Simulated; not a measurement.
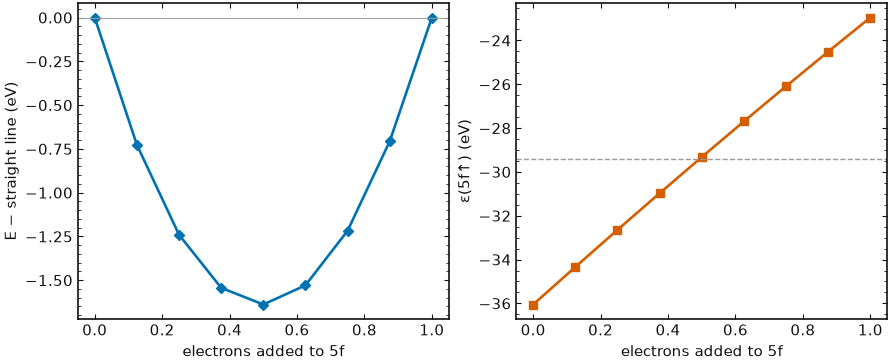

Theory: scalar-relativistic Kohn-Sham, PBE, spin-polarised, spherical densities, finite nucleus (computed with the in-house radial solver). The occupation of the 5f shell is varied from Th⁴⁺ ([Rn]) to Th³⁺ ([Rn] 5f1 (high spin)), with spherical fractional occupations. The plot shows the total energy less the straight line between the end points, and the eigenvalue of 5f↑ (the dashed line is minus the energy to take the whole electron out).

**What does the shape say about the method?**

The curve is convex (below the straight line), with the largest deviation among the points computed, −1.64 eV, at 0.5. The end points differ by 29.4 eV, the energy to take the electron out. The eigenvalue, which is the slope of the energy (Janak's theorem), moves from −36.1 eV at 0 to −23.0 eV at 1; for a straight line it would stay constant, and a parabola would sag by an eighth of this change, scaled to a whole electron, 1.64 eV. Convexity is the mark of the delocalisation error, which puts fractional charges too low; for p, d and f shells the spherical spreading of the fraction adds to it.

Run times: 9 timed runs behind this took 0.31 to 0.32 s of wall time each (median 0.31 s), on one thread (processor not recorded).
